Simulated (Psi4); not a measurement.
**SnH2ClO2 (SMILES [OH][Sn]([OH])[Cl]) at UTPSS/def2-SVP (core potential)**

Aim: the energy change on altering one bond length of SnH2ClO2 at UTPSS/def2-SVP (core potential), from 2 runs. 

The results are computed with Psi4 1.11.

2 further runs of the same task are left out: 2 that didn't finish.

**1. The system as given**

The species is SnH2ClO2 (6 atoms), meant as a doublet with charge 0. As SMILES, `[OH][Sn]([OH])[Cl]`. The shape is that of a PBE0-D4/def2-TZVP optimisation. This is one conformer, not always the lowest.

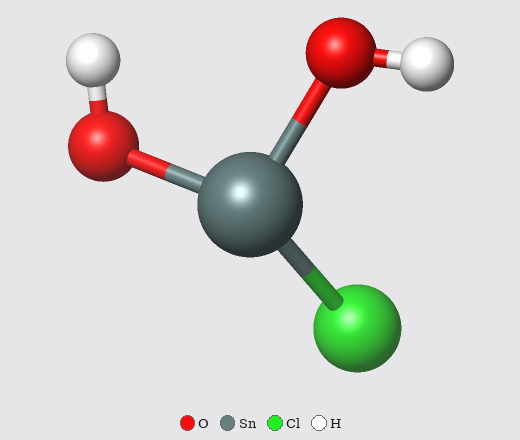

Viewed from a chosen angle; oxygen red, tin teal, chlorine green, hydrogen white.

**2. Energy and forces at UTPSS/def2-SVP (core potential)**

The input, clh2o2sn.xyz:

```xyz
6
ClH2O2Sn
O     -0.447400     1.400500    -0.158300
Sn     0.371800    -0.318200    -0.659700
O      1.256500    -0.847900     1.007700
Cl    -1.328200    -1.877100    -1.106600
H     -1.182700     1.666400    -0.718500
H      1.372100    -0.087800     1.589200
```

The input, calc.py:

```python
import psi4

psi4.set_memory(1600000000)
psi4.set_num_threads(1)
psi4.core.set_output_file('output.dat', False)

with open('clh2o2sn.xyz') as f:
    atoms = ''.join(f.readlines()[2:])
geom = psi4.geometry('0 2\n' + atoms + 'symmetry c1')

options = {'basis': 'def2-SVP', 'reference': 'uks', 'puream': True, 'e_convergence': 1e-09, 'd_convergence': 1e-08, 'scf_type': 'pk', 'dft_radial_points': 99, 'dft_spherical_points': 590, 'maxiter': 100}
psi4.set_options(options)

e, wfn = psi4.gradient("tpss", return_wfn=True)
psi4.oeprop(wfn, "LOWDIN_CHARGES", "WIBERG_LOWDIN_INDICES", "QUADRUPOLE")
print('gradient / Eh bohr^-1')
print(e.np.round(6))
print(f'energy = {wfn.energy():.10f} Eh')
for k, v in sorted(psi4.core.scalar_variables().items()):
    print(f'{k:45s} {v:18.10f}')
```

The run is started by

```
$ python calc.py
```

output.dat:

```text
[...]
    !!!  WARNING: ECP capability is in beta. Please check occupations closely.  !!!
[...]
  Running in c1 symmetry.
[...]
  Nuclear repulsion =  256.603148415413614
[...]
  Multiplicity = 2
[...]
  Nalpha       = 29
  Nbeta        = 28
[...]
    Number of basis functions: 82
[...]
   @UKS iter   1:  -825.39983807251474   -1.11448e+00   1.32317e-02 DIIS/ADIIS
[...]
   @UKS iter  15:  -825.87935001546123   -1.13687e-13   1.99273e-09 DIIS
[...]
   @S^2 Observed:                7.523953317E-01
[...]
    Orbital Energies [Eh]
    ---------------------
    Alpha Occupied:
       1A   -100.956333     2A    -18.906418     3A    -18.903906
       4A     -9.229578     5A     -7.015203     6A     -7.007109
       7A     -7.006838     8A     -4.958379     9A     -3.332224
      10A     -3.330333    11A     -3.329462    12A     -0.997883
      13A     -0.988818    14A     -0.977148    15A     -0.974367
      16A     -0.973949    17A     -0.903638    18A     -0.880788
      19A     -0.739830    20A     -0.493625    21A     -0.439121
      22A     -0.384222    23A     -0.324121    24A     -0.312413
      25A     -0.304060    26A     -0.282046    27A     -0.275346
      28A     -0.268286    29A     -0.213670
    Alpha Virtual:
[...]
  @UKS Final Energy:  -825.87935001546123
   => Energetics <=
    Nuclear Repulsion Energy =            256.6031484154136137
    One-Electron Energy =               -1732.1180152727556560
    Two-Electron Energy =                 713.8977252725654807
    DFT Exchange-Correlation Energy =     -64.2622084306846801
    Empirical Dispersion Energy =           0.0000000000000000
    VV10 Nonlocal Energy =                  0.0000000000000000
    Total Energy =                       -825.8793500154612275
[...]
  -Total Gradient:
     Atom            X                  Y                   Z
    ------   -----------------  -----------------  -----------------
       1       -0.002675624180    -0.013623682290    -0.014337095786
       2       -0.010146642481     0.001243806947     0.021686934590
       3       -0.007333240614     0.017420158718    -0.009980126677
       4        0.010926980981     0.010256340360     0.002414019259
       5        0.011014002166    -0.003854259673     0.008674554906
       6       -0.001802579783    -0.011441258580    -0.008428761152
[...]
 Multipole Moments:
 ------------------------------------------------------------------------------------
     Multipole            Electronic (a.u.)      Nuclear  (a.u.)        Total (a.u.)
 ------------------------------------------------------------------------------------
 L = 1.  Multiply by 2.5417464519 to convert [e a0] to [Debye]
 Dipole X            :         21.2858767          -21.0470458            0.2388309
 Dipole Y            :          9.8089928           -8.9500208            0.8589720
 Dipole Z            :        -10.7959377           10.4396359           -0.3563018
 Magnitude           :                                                    0.9601167
 L = 2.  Multiply by 1.3450342976 to convert [e a0^2] to [Debye ang]
 Quadrupole XX       :       -219.4939725          184.5174194          -34.9765531
 Quadrupole XY       :        -74.7349024           73.6057606           -1.1291418
[...]
```

The script printed:

```text
gradient / Eh bohr^-1
[[-0.002676 -0.013624 -0.014337]
 [-0.010147  0.001244  0.021687]
 [-0.007333  0.01742  -0.00998 ]
 [ 0.010927  0.010256  0.002414]
 [ 0.011014 -0.003854  0.008675]
 [-0.001803 -0.011441 -0.008429]]
energy = -825.8793500155 Eh
CURRENT ENERGY                                   -825.8793500155
CURRENT REFERENCE ENERGY                         -825.8793500155
DD SOLVATION ENERGY                                 0.0000000000
DFT FUNCTIONAL TOTAL ENERGY                      -825.8793500155
DFT TOTAL ENERGY                                 -825.8793500155
DFT VV10 ENERGY                                     0.0000000000
DFT XC ENERGY                                     -64.2622084307
GRID ELECTRONS ALPHA                               28.9999998331
GRID ELECTRONS BETA                                27.9999997502
GRID ELECTRONS TOTAL                               56.9999995833
NUCLEAR REPULSION ENERGY                          256.6031484154
ONE-ELECTRON ENERGY                             -1732.1180152728
PCM POLARIZATION ENERGY                             0.0000000000
PE ENERGY                                           0.0000000000
SCF ITERATION ENERGY                             -825.8793500155
SCF ITERATIONS                                     15.0000000000
SCF TOTAL ENERGY                                 -825.8793500155
TWO-ELECTRON ENERGY                               713.8977252726
XC GRID RADIAL POINTS                              99.0000000000
XC GRID SPHERICAL POINTS                          590.0000000000
XC GRID TOTAL POINTS                           332768.0000000000
```

Wall time 39 s (1 thread of Intel Xeon 6975P-C (Granite Rapids), shared host); peak memory 1 GiB.

**3. The distorted shape**

The input, calc.in:

```
memory 1600 mb

molecule molecule1 {
  0 2
  O     -0.580124     1.479967    -0.408447
  Sn     0.239076    -0.238733    -0.909847
  O      1.256500    -0.847900     1.007700
  Cl    -1.460924    -1.797633    -1.356747
  H     -1.315424     1.745867    -0.968647
  H      1.372100    -0.087800     1.589200
  symmetry c1
}

set basis def2-SVP
set reference uks
set puream true
set e_convergence 1e-09
set d_convergence 1e-08
set scf_type pk
set dft_radial_points 99
set dft_spherical_points 590
set maxiter 100

energy_value = gradient('tpss')
```

The run is started by

```
$ psi4 calc.in calc.out -n 1
```

calc.out:

```text
[...]
    !!!  WARNING: ECP capability is in beta. Please check occupations closely.  !!!
[...]
  Running in c1 symmetry.
[...]
  Nuclear repulsion =  247.566917262520576
[...]
  Multiplicity = 2
[...]
  Nalpha       = 29
  Nbeta        = 28
[...]
    Number of basis functions: 82
[...]
   @UKS iter   1:  -825.38011172989206   -1.17884e+00   1.30983e-02 ADIIS/DIIS
[...]
   @UKS iter  16:  -825.86848492075626    0.00000e+00   2.99913e-09 DIIS
[...]
   @S^2 Observed:                7.549290037E-01
[...]
    Orbital Energies [Eh]
    ---------------------
    Alpha Occupied:
       1A   -100.961647     2A    -18.910937     3A    -18.898020
       4A     -9.234901     5A     -7.020285     6A     -7.012530
       7A     -7.012242     8A     -4.964114     9A     -3.337299
      10A     -3.336292    11A     -3.334518    12A     -0.997120
      13A     -0.984044    14A     -0.980394    15A     -0.978412
      16A     -0.977891    17A     -0.898553    18A     -0.873899
      19A     -0.744737    20A     -0.486905    21A     -0.418950
      22A     -0.385028    23A     -0.323465    24A     -0.305919
      25A     -0.301110    26A     -0.285447    27A     -0.278069
      28A     -0.249194    29A     -0.224091
    Alpha Virtual:
[...]
  @UKS Final Energy:  -825.86848492075626
   => Energetics <=
    Nuclear Repulsion Energy =            247.5669172625205761
    One-Electron Energy =               -1714.0789245600376489
    Two-Electron Energy =                 704.8388869161246930
    DFT Exchange-Correlation Energy =     -64.1953645393637800
    Empirical Dispersion Energy =           0.0000000000000000
    VV10 Nonlocal Energy =                  0.0000000000000000
    Total Energy =                       -825.8684849207562593
[...]
 Multipole Moments:
 ------------------------------------------------------------------------------------
     Multipole            Electronic (a.u.)      Nuclear  (a.u.)        Total (a.u.)
 ------------------------------------------------------------------------------------
 L = 1.  Multiply by 2.5417464519 to convert [e a0] to [Debye]
 Dipole X            :         20.1505044          -20.0766949            0.0738095
 Dipole Y            :         10.4294378           -9.5310075            0.8984303
 Dipole Z            :        -12.8257274           12.2684715           -0.5572559
 Magnitude           :                                                    1.0597919
[...]
  -Total Gradient:
     Atom            X                  Y                   Z
    ------   -----------------  -----------------  -----------------
       1       -0.002896181351    -0.012773058454    -0.013041106372
       2       -0.040392863960     0.015812594608    -0.033562368722
       3        0.019433255802     0.008439983587     0.041415094923
       4        0.011377561440     0.009378051490     0.002496784633
       5        0.012535417654    -0.004007877228     0.008090962593
       6       -0.000056294654    -0.016868643207    -0.005396338303
[...]
```

It took 41 s on 1 thread of Intel Xeon 6975P-C (Granite Rapids), shared host; peak memory 1 GiB.

**4. Outcome**

Level: UTPSS/def2-SVP (core potential).

| quantity | value |
| --- | --- |
| first shape: total energy | -825.87935 Eh |
| first shape: dipole moment | 2.44 D |
| first shape: HOMO energy (highest over α and β) | -5.81 eV |
| first shape: LUMO energy (lowest over α and β) | -4.79 eV |
| first shape: ⟨S²⟩ | 0.752 |
| first shape: largest force on an atom | 1.233 eV/Å |
| distorted shape: total energy | -825.86848 Eh |
| distorted shape: dipole moment | 2.69 D |
| distorted shape: HOMO energy (highest over α and β) | -6.10 eV |
| distorted shape: LUMO energy (lowest over α and β) | -5.11 eV |
| distorted shape: ⟨S²⟩ | 0.755 |
| distorted shape: largest force on an atom | 2.820 eV/Å |
| energy change with the Sn2–O3 bond stretched from 1.960 to 2.255 Å | 0.296 eV |

What this shows: With the Sn2–O3 bond stretched from 1.960 to 2.255 Å the energy rises by 0.30 eV (6.8 kcal/mol). The first shape isn't relaxed at this level, so the change isn't measured from a minimum. The largest force (first shape) is 1.23 eV/Å: the shape isn't a stationary point for this species at this level.
